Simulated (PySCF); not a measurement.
## Spin–spin coupling calculation of C$_{3}$H$_{10}$AlNO

The run: spin–spin coupling calculation of C$_{3}$H$_{10}$AlNO. Method and program: LC-wPBE/ANO-RCC-VDZP indirect spin-spin coupling, non-relativistic, gas phase (PySCF 2.14.0).

The run did not end well. The geometry comes from this level: GFN2-xTB.

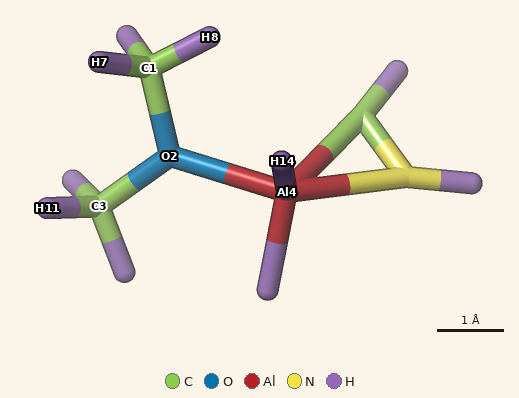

*The structure (stick view, seen on its broad side; atoms are numbered from 1 in the order of the input). Sticks mark near contacts.*

### Input
```
{"job": {"kind": "j", "xc": "LC-wPBE", "basis": "ANO-RCC-VDZP", "scf": {"max_cycle": 2}}, "charge": 0, "multiplicity": 1}
C     -1.387728     1.036694    -0.156478
O     -0.784664    -0.235894    -0.156282
C     -1.646987    -1.275812    -0.549917
Al     1.016349    -0.326454     0.540274
C      2.028516     0.881676    -0.743792
N      2.820976     0.196128     0.011170
H     -2.236703     1.066633     0.532705
H     -0.617633     1.733134     0.180126
H     -1.721091     1.307920    -1.163257
H     -2.021592    -1.106380    -1.564087
H     -2.491162    -1.365208     0.140459
H     -1.053415    -2.187706    -0.520583
H      1.065807    -1.887170     0.393222
H      0.694688     0.316151     1.928961
H      2.491636     1.567155    -1.477130
H      3.835405     0.288078    -0.084186
```

The first line tells a small driver script what to run in PySCF; the rest is the geometry in Å.

Run as:
```bash
OMP_NUM_THREADS=1 python <driver script> task.json out
```

### The program's output
```
final grid: 121440 points
cycle   1  E = -492.3826777557  dE =  7.611e-01  |g| = 5.182e-01  |ddm| = 5.188e+00
cycle   2  E = -492.4065120672  dE = -2.383e-02  |g| = 4.812e-01  |ddm| = 7.816e-01
SCF not converged, last energy = -492.4065120672
```

### What the run reported

| quantity | value |
| --- | --- |
| outcome | not converged |
| total energy | −492.406512 hartree |
| HOMO | −8.36 eV |
| LUMO | 1.58 eV |
| dipole moment | 3.22 D |
| hardware | 1 CPU thread, shared host |
| wall time | 13 s |
| peak memory | 0.63 GiB |

### What went wrong

Some settings of this run were drawn to be unusual or wrong. The run did not converge. At least one of its steps failed, so the values that rest on that step are not results.

Hardware: one thread of Arm Neoverse V2. The machine was shared with other jobs.
